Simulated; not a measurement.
# CO on Re(0001): the work function

The potential energy of an electron, averaged over planes parallel to the surface, for a clean slab of Re(0001) and one with CO on its upper face (PBE). Zero is each slab's Fermi level.

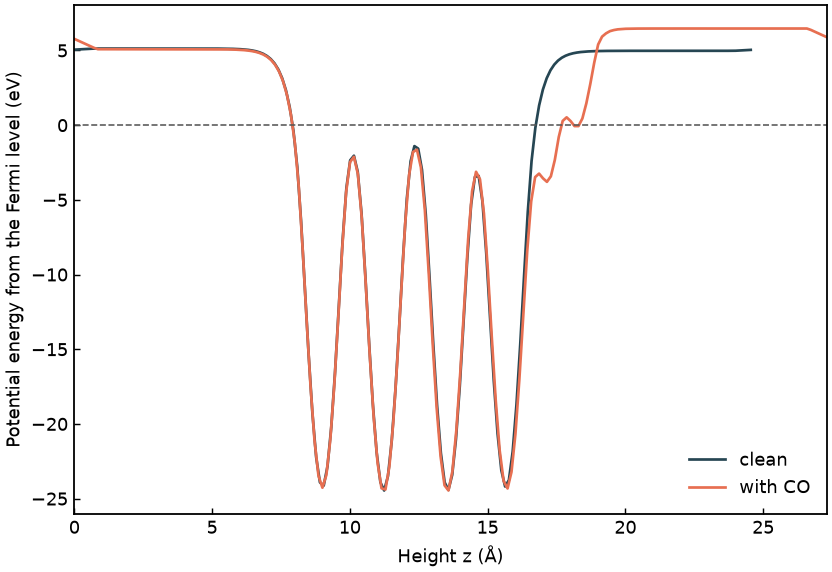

The layer holds 0.5 CO for each atom of the metal's top layer. CO raises the work function of the covered face from 4.98 to 6.47 eV; the bare lower face of the same slab stays at 5.08 eV. A rise means that the layer carries a dipole with its negative end outwards. The slopes at the cell's edges are the counter-step of the dipole correction.

Values given without a source come from calculations.

Measured cost of the runs behind these results (PBE, cutoff 420 eV), all on 4 threads of Arm Neoverse V1, shared host:

| run | formula | atoms | k-mesh | wall time |
| --- | --- | --- | --- | --- |
| relaxation of atoms | Re | 4 | 12×12×1 | 12 s |
| relaxation of atoms and DOS | Re8CO | 20 | 6×6×1 | 11 min |
